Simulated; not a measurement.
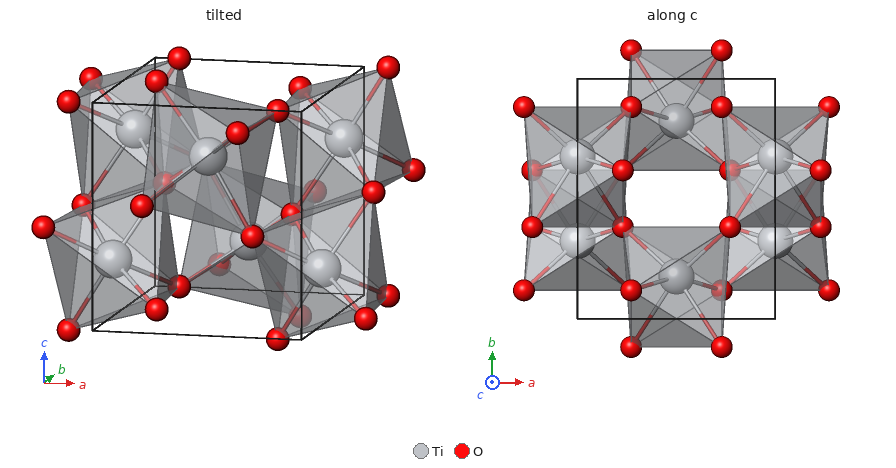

We look at a polyhedral model of the crystal slightly off an axis and along the c axis. Thin lines show the conventional unit cell, with boundary atoms drawn in all their periodic places. A few atoms beyond the faces are included.

TiO2, space group Pbcn (No. 60), a = 4.55 Å, b = 5.51 Å, c = 4.89 Å, α = 90.00°, β = 90.00°, γ = 90.00°.

Method used: DFT, r2SCAN, plane waves, PAW. It ran with an energy cutoff of 500 eV, k-points about 0.32 Å⁻¹ apart, no spin polarisation.

> Is it a metal or an insulator at this level of theory?

An insulator at this level, with a gap of 3.05 eV, indirect; the smallest direct gap is 3.08 eV.

> What is the clamped-ion dielectric constant?

ε∞ averages 6.7.

The structure was taken from a structure type filled with these elements by a generator (whether the compound takes this form wasn't checked). Earlier steps of the study may have refined or changed the cell and positions. A calculation with the program used it as input.

Run time: the run behind this (12 atoms in its input) needed 64 s on one NVIDIA H100 GPU, with 2 threads of AMD EPYC 7R13 (Zen 3). The host was shared, and the program was a development build.
